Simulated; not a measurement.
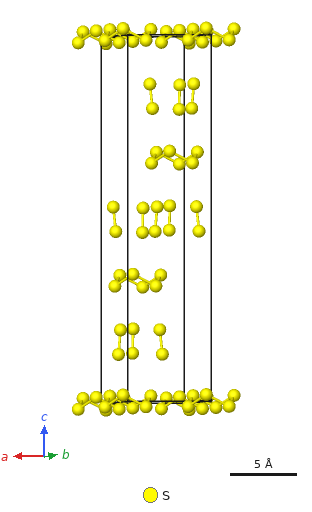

A crystal of S (built on the alpha-boron_166 type), before the relaxation. Style: ball-and-stick. Shown: the conventional cell (3 times the calculation's cell), from a free direction. Lengths and directions refer to the drawn axes.

Case: alpha-boron type (R-3m, No. 166).

All numbers below come from DFT r2SCAN, scalar-relativistic, plane waves, PAW.

Input file:
```yaml
crystal:
  lattice:
    - [3.2538638662, 1.8786191791, 9.3613332551]
    - [-3.2538638662, 1.8786191791, 9.3613332551]
    - [0.0, -3.7572383581, 9.3613332551]
  atoms:
    - { symbol: S, position: [0.0242770757, 0.5515938974, 0.0242770757] }
    - { symbol: S, position: [0.0242770757, 0.0242770757, 0.5515938974] }
    - { symbol: S, position: [0.5515938974, 0.0242770757, 0.0242770757] }
    - { symbol: S, position: [0.9757229243, 0.4484061026, 0.9757229243] }
    - { symbol: S, position: [0.4484061026, 0.9757229243, 0.9757229243] }
    - { symbol: S, position: [0.9757229243, 0.9757229243, 0.4484061026] }
    - { symbol: S, position: [0.1800203219, 0.6874416127, 0.1800203219] }
    - { symbol: S, position: [0.1800203219, 0.1800203219, 0.6874416127] }
    - { symbol: S, position: [0.6874416127, 0.1800203219, 0.1800203219] }
    - { symbol: S, position: [0.8199796781, 0.3125583873, 0.8199796781] }
    - { symbol: S, position: [0.3125583873, 0.8199796781, 0.8199796781] }
    - { symbol: S, position: [0.8199796781, 0.8199796781, 0.3125583873] }
basis:
  ecutwfc: 500
kpoints:
  mp_grid: { grid: [6, 6, 6] }
hamiltonian:
  xc: r2scan
scf:
  occupations: { method: gaussian, width: 0.02 }
output:
  forces: true
  stress: true
  eigenvalues: true
relax:
  adjacent_minimum: "off"
  f_tol: 0.01
  max_steps: 80
  cell: { stress_tol: 0.05 }
```

**Predict the outcome.**

Over 3 accepted moves (4 points after the start) the energy falls by 3.9 meV per cell of the calculation. Largest force component: 0.022 eV/Å at the start, 0.0075 eV/Å at the end. Pressure: 0.24 GPa at the start and 0.02 GPa at the end. At 1 point the geometry stayed and the basis and grid were re-selected for the new cell (energy shift of 0.5 meV per cell of the calculation at most each time). The largest moves relative to the cell, 0.007 Å, are those of S7, S8, S9, S10, S11 and S12. S7 goes in a general direction near [−1 1 0]. The drawn cell changes as follows: a = b 6.508 → 6.542 Å (+0.5 %), c 28.084 → 28.170 Å (+0.3 %); the volume changes by +1.4 %. The space group stays R-3m (No. 166).

Step by step:

```
step  E − E(0), meV/atom  largest force component, eV/Å  pressure, GPa  volume, Å³/atom                      note
   0                0.00                         0.0222           0.24           28.612                          
   1               -0.04                         0.0413          -0.07           29.249                          
   2               -0.28                         0.0142           0.03           29.003                          
   3               -0.29                         0.0075           0.02           29.004                          
   4               -0.33                         0.0075           0.02           29.004  same geometry, new basis
```

Final geometry:

```xyz
12
Lattice="3.2711 1.8885 9.3900 -3.2711 1.8885 9.3900 0.0000 -3.7771 9.3900" Properties=species:S:1:pos:R:3 pbc="T T T"
S    -1.7214    0.9939    5.6329
S     0.0000   -1.9877    5.6329
S     1.7214    0.9939    5.6329
S     1.7214   -0.9939   22.5370
S    -1.7214   -0.9939   22.5370
S     0.0000    1.9877   22.5370
S    -1.6657    0.9617    9.8333
S     0.0000   -1.9234    9.8333
S     1.6657    0.9617    9.8333
S     1.6657   -0.9617   18.3365
S    -1.6657   -0.9617   18.3365
S     0.0000    1.9234   18.3365
```

Time and hardware: the r2SCAN cell relaxation behind this (12 atoms in its input) took 3.8 min of wall time on one thread (processor not recorded). The program was a development build.
